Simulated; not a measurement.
Ligand exchange: C4H10 + Ge(SH)4 → C4H10S + GeH(SH)3

Species: C4H10 `CCCC`, singlet; Ge(SH)4, singlet; C4H10S (1-butanethiol) `CCCCS`, singlet; GeH(SH)3, singlet. The partners trade H for SH: C–H and Ge–SH bonds give way to C–SH and Ge–H.

Shapes, held fixed at every level: PBE0-D4/def2-TZVP. Flexible molecules stand in one conformer, not always the lowest. Programs: an electronic-structure code. The zero-point and thermal change to 298 K, harmonic and unscaled (PBE0-D4/def2-TZVP), is -6.0 kJ/mol.

```csv
level,kind,ΔH(298 K) (kJ/mol),less CCSD(T)/def2-TZVPP
HF/def2-SVP,Hartree–Fock,+95.4,-2.5
SPW92/def2-TZVPP,LDA,+92.3,-5.6
B3LYP-D4/def2-TZVPP,global hybrid,+102.2,+4.3
r2SCAN0-D4/def2-TZVPP,global hybrid,+100.8,+2.9
wB97X-V/def2-TZVPP,range-separated hybrid,+94.2,-3.7
B2PLYP/def2-TZVPP,double hybrid,+98.5,+0.6
CCSD(T)/def2-SVP,coupled cluster or CI,+95.0,-2.9
CCSD(T)/def2-TZVPP,coupled cluster or CI,+97.9,0.0
```

The highest level, CCSD(T)/def2-TZVPP, gives ΔH(298 K) = +97.9 kJ/mol; the levels span +92.3 to +102.2. The column of differences is taken from that level and isn't an error. No measured value is set beside it here. Relativity is left out for Ge. Outer-core shells of Ge are correlated, in sets that cover them unevenly.

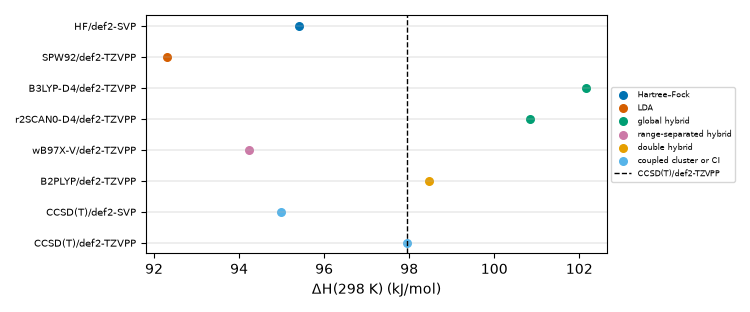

The values of the table, level by level.

Run times: 32 timed runs behind this (inputs of 8 to 15 atoms) took 1 s to 18 min of wall time each (median 5.8 s), on 2 to 4 threads of various AMD EPYC and Arm Neoverse processors (where recorded), plus one NVIDIA H100 GPU for 9 of the runs. Some hosts and some GPUs were shared, and the program was a development build.
